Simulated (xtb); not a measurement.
# GeBH4F (charge −1): single-point calculation

System: GeBH4F, charge −1, multiplicity 2.
Method: GFN2-xTB, ALPB solvent water (xtb 6.7.1).

The geometry is that of the parent species in another charge or spin state. The geometry comes from this level: PBE0-D4/def2-TZVP.

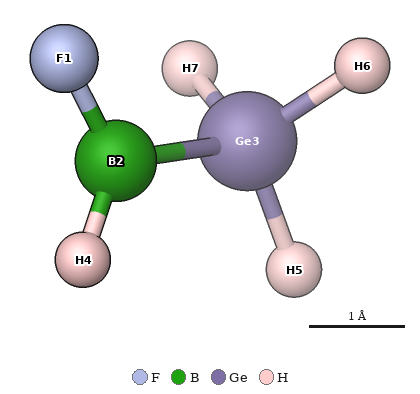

Figure 1. The input geometry (ball-and-stick view, seen at a tilt; atoms are numbered from 1 in the order of the input). Sticks mark near contacts. Bond lengths as drawn: B–F 1.32 Å, B–Ge 2.08 Å, B–H 1.20 Å and Ge–H 1.54 Å.

Input file (geo.gen):
```
7 C
 F B Ge H
   1  1     -1.54970000     -1.44500000      0.52170000
   2  2     -0.29920000     -1.19260000      0.18490000
   3  3      0.26650000      0.78290000     -0.15080000
   4  4      0.43370000     -2.14050000      0.09830000
   5  4      1.73660000      0.89040000     -0.58630000
   6  4      0.08310000      1.61680000      1.13050000
   7  4     -0.60990000      1.42000000     -1.24410000
```

File input.inp:
```
$chrg -1
$spin 1
$end
```

Hardware: 1 thread of Intel Xeon (Granite Rapids), 176 GiB of memory available, shared host.

Launch command:
```bash
xtb geo.gen --gfn 2 --alpb water -I input.inp > xtb.out
```

The program's output:
```
* xtb version 6.7.1
   ID    Z sym.   atoms
    1    9 F      1
    2    5 B      2
    3   32 Ge     3
    4    1 H      4-7

           -------------------------------------------------
          |                Calculation Setup                |
           -------------------------------------------------

          program call               : xtb geo.gen --gfn 2 --alpb water -I input.inp
          coordinate file            : geo.gen
          omp threads                :                     1

           -------------------------------------------------
          |                 G F N 2 - x T B                 |
           -------------------------------------------------

      * Hamiltonian:
        H0-scaling (s, p, d)           1.850000    2.230000    2.230000
        zeta-weighting                 0.500000
      * Dispersion:
        s8                             2.700000
        a1                             0.520000
        a2                             5.000000
        s9                             5.000000
      * Repulsion:
        kExp                           1.500000    1.000000
        rExp                           1.000000
      * Coulomb:
        alpha                          2.000000
        third order                    shell-resolved
        anisotropic                    true
        a3                             3.000000
        a5                             4.000000
        cn-shift                       1.200000
        cn-exp                         4.000000
        max-rad                        5.000000

      * Solvation model:               ALPB
        Solvent                        water
        Parameter file                 internal GFN2-xTB/ALPB
        Dielectric constant                8.0200E+01
        Reference state                gsolv [1 M gas/solution]
        Free energy shift                  1.0808E-03 Eh       6.7819E-01 kcal/mol
        Temperature                        2.9815E+02 K
        Density                            1.0000E+00 kg/L
        Solvent mass                       1.8000E+01 g/mol
        Interaction kernel             P16
        Born radius scaling (c1)           1.4744E+00
        Born radii integrator          GBOBC
        Born offset                        0.0000E+00 a0       0.0000E+00 AA
        H-bond correction              true
        Ion screening                  false
        Surface tension                    1.0000E-05 Eh       1.5569E+01 dyn/cm
        Grid points                               230 per atom

          ...................................................
          :                      SETUP                      :
          :.................................................:
          :  # basis functions                  22          :
          :  # atomic orbitals                  21          :
          :  # shells                           11          :
          :  # electrons                        19          :
          :  max. iterations                   250          :
          :  Hamiltonian                  GFN2-xTB          :
          :  restarted?                      false          :
          :  GBSA solvation                   true          :
          :  PC potential                    false          :
          :  electronic temp.          300.0000000     K    :
          :  accuracy                    1.0000000          :
          :  -> integral cutoff          0.2500000E+02      :
          :  -> integral neglect         0.1000000E-07      :
          :  -> SCF convergence          0.1000000E-05 Eh   :
          :  -> wf. convergence          0.1000000E-03 e    :
          :  Broyden damping             0.4000000          :
          :  net charge                         -1          :
          :  unpaired electrons                  1          :
          ...................................................

 iter      E             dE          RMSdq      gap      omega  full diag
   1     -9.7542874 -0.975429E+01  0.135E+01    1.16       0.0  T
   2     -9.6869762  0.673113E-01  0.128E+01    7.13       1.0  T
   3    -10.1903727 -0.503397E+00  0.557E+00    2.58       1.0  T
   4    -10.2103653 -0.199925E-01  0.268E+00    2.70       1.0  T
   5    -10.2127291 -0.236387E-02  0.180E+00    3.11       1.0  T
   6    -10.2151419 -0.241280E-02  0.146E+00    2.64       1.0  T
   7    -10.2169156 -0.177364E-02  0.913E-01    2.68       1.0  T
   8    -10.2179594 -0.104378E-02  0.558E-01    2.74       1.0  T
   9    -10.2184861 -0.526777E-03  0.669E-02    2.83       1.0  T
  10    -10.2184842  0.196573E-05  0.359E-02    2.84       1.1  T
  11    -10.2184860 -0.187185E-05  0.167E-02    2.83       2.3  T
  12    -10.2184866 -0.539766E-06  0.122E-03    2.83      30.9  T
  13    -10.2184866  0.852731E-09  0.103E-03    2.83      36.6  T
  14    -10.2184866 -0.170706E-08  0.143E-04    2.83     264.7  T
  15    -10.2184866 -0.344507E-10  0.260E-05    2.83    1452.0  T

   *** convergence criteria satisfied after 15 iterations ***

         #    Occupation            Energy/Eh            Energy/eV
      -------------------------------------------------------------
         1        2.0000           -0.7401708             -20.1411
       ...           ...                  ...                  ...
         4        2.0000           -0.4541255             -12.3574
         5        2.0000           -0.4515646             -12.2877
         6        2.0000           -0.4148096             -11.2875
         7        2.0000           -0.4087950             -11.1239
         8        2.0000           -0.4078680             -11.0987
         9        2.0000           -0.3251853              -8.8487
        10        1.0000           -0.1677646              -4.5651 (HOMO)
        11                         -0.0637422              -1.7345 (LUMO)
        12                         -0.0381846              -1.0391
        13                         -0.0342151              -0.9310
        14                          0.0897986               2.4435
        15                          0.0935486               2.5456
       ...                                ...                  ...
        21                          1.0309972              28.0549
      -------------------------------------------------------------
                  HL-Gap            0.1040223 Eh            2.8306 eV
             Fermi-level           -0.1811142 Eh           -4.9284 eV

 SCC (total)                   0 d,  0 h,  0 min,  0.002 sec
 SCC setup                      ...        0 min,  0.000 sec (  5.277%)
 Dispersion                     ...        0 min,  0.000 sec (  0.811%)
 classical contributions        ...        0 min,  0.000 sec (  0.215%)
 integral evaluation            ...        0 min,  0.000 sec ( 13.903%)
 iterations                     ...        0 min,  0.001 sec ( 55.067%)
 molecular gradient             ...        0 min,  0.001 sec ( 22.632%)
 printout                       ...        0 min,  0.000 sec (  1.885%)

         :::::::::::::::::::::::::::::::::::::::::::::::::::::
         ::                     SUMMARY                     ::
         :::::::::::::::::::::::::::::::::::::::::::::::::::::
         :: total energy             -10.177159864480 Eh    ::
         :: total w/o Gsasa/hb       -10.169492653817 Eh    ::
         :: gradient norm              0.147357265800 Eh/a0 ::
         :: HOMO-LUMO gap              2.830591498416 eV    ::
         ::.................................................::
         :: SCC energy               -10.218485680831 Eh    ::
         :: -> isotropic ES            0.155869614533 Eh    ::
         :: -> anisotropic ES          0.006092450166 Eh    ::
         :: -> anisotropic XC         -0.000472516047 Eh    ::
         :: -> dispersion             -0.004375547419 Eh    ::
         :: -> Gsolv                  -0.093164921636 Eh    ::
         ::    -> Gelec               -0.085497710973 Eh    ::
         ::    -> Gsasa               -0.000213457912 Eh    ::
         ::    -> Ghb                 -0.008534512449 Eh    ::
         ::    -> Gshift               0.001080759698 Eh    ::
         :: repulsion energy           0.041325816352 Eh    ::
         :: add. restraining           0.000000000000 Eh    ::
         :: total charge              -1.000000000000 e     ::
         :::::::::::::::::::::::::::::::::::::::::::::::::::::

           -------------------------------------------------
          |                Property Printout                |
           -------------------------------------------------

    * Orbital Energies and Occupations

         #    Occupation            Energy/Eh            Energy/eV
      -------------------------------------------------------------
         1        2.0000           -0.7401708             -20.1411
         2        2.0000           -0.5505154             -14.9803
         3        2.0000           -0.4782702             -13.0144
         4        2.0000           -0.4541255             -12.3574
         5        2.0000           -0.4515646             -12.2877
         6        2.0000           -0.4148096             -11.2875
         7        2.0000           -0.4087950             -11.1239
         8        2.0000           -0.4078680             -11.0987
         9        2.0000           -0.3251853              -8.8487
        10        1.0000           -0.1677646              -4.5651 (HOMO)
        11                         -0.0637422              -1.7345 (LUMO)
        12                         -0.0381846              -1.0391
        13                         -0.0342151              -0.9310
        14                          0.0897986               2.4435
        15                          0.0935486               2.5456
        16                          0.1230197               3.3475
        17                          0.3761925              10.2367
        18                          0.5410493              14.7227
        19                          0.9441321              25.6911
        20                          0.9990736              27.1862
        21                          1.0309972              28.0549
      -------------------------------------------------------------
                  HL-Gap            0.1040223 Eh            2.8306 eV
             Fermi-level           -0.1811142 Eh           -4.9284 eV

     #   Z          covCN         q      C6AA      α(0)
     1   9 F        0.723    -0.418    13.754     4.380
     2   5 B        2.581     0.201    19.061     7.439
     3  32 Ge       3.716     0.062   170.660    23.454
     4   1 H        0.926    -0.281    19.552     6.915
     5   1 H        0.928    -0.188     9.935     4.929
     6   1 H        0.927    -0.189     9.982     4.941
     7   1 H        0.927    -0.187     9.907     4.922

 Mol. C6AA /au·bohr⁶  :       1208.673632
 Mol. C8AA /au·bohr⁸  :      46345.158399
 Mol. α(0) /au        :         56.978477

Wiberg/Mayer (AO) data.
largest (>0.10) Wiberg bond orders for each atom

 ---------------------------------------------------------------------------
     #   Z sym  total        # sym  WBO       # sym  WBO       # sym  WBO
 ---------------------------------------------------------------------------
     1   9 F    0.952 --     2 B    0.895
     2   5 B    3.042 --     3 Ge   1.077     4 H    0.902     1 F    0.895
     3  32 Ge   3.642 --     2 B    1.077     5 H    0.852     7 H    0.838
                             6 H    0.836
     4   1 H    0.921 --     2 B    0.902
     5   1 H    0.965 --     3 Ge   0.852
     6   1 H    0.964 --     3 Ge   0.836
     7   1 H    0.965 --     3 Ge   0.838
 ---------------------------------------------------------------------------

Topologies differ in total number of bonds
Writing topology from bond orders to xtbtopo.mol

molecular dipole:
                 x           y           z       tot (Debye)
 q only:        0.479       0.520      -0.165
   full:        0.397       0.758      -0.156       2.210
molecular quadrupole (traceless):
                xx          xy          yy          xz          yz          zz
 q only:        0.390      -3.978      -5.961       1.839       2.180       5.571
  q+dip:       -0.506      -3.935      -4.653       1.960       1.973       5.159
   full:        0.366      -3.847      -5.368       1.660       1.974       5.002

           -------------------------------------------------
          | TOTAL ENERGY              -10.177159864480 Eh   |
          | GRADIENT NORM               0.147357265800 Eh/α |
          | HOMO-LUMO GAP               2.830591498416 eV   |
           -------------------------------------------------

------------------------------------------------------------------------
------------------------------------------------------------------------
 total:
 *  cpu-time:     0 d,  0 h,  0 min,  0.008 sec
 * ratio c/w:     1.000 speedup
 SCF:
 *  cpu-time:     0 d,  0 h,  0 min,  0.002 sec
 * ratio c/w:     0.999 speedup
```

Standard error:
```
normal termination of xtb
```

Results in brief:

| quantity | value |
| --- | --- |
| outcome | converged |
| electrons treated | 19 |
| total energy | −10.177160 hartree |
| dispersion energy | −0.004376 hartree |
| solvation energy | −0.093165 hartree |
| basis functions | 22 |
| peak memory | 0.068 GiB |
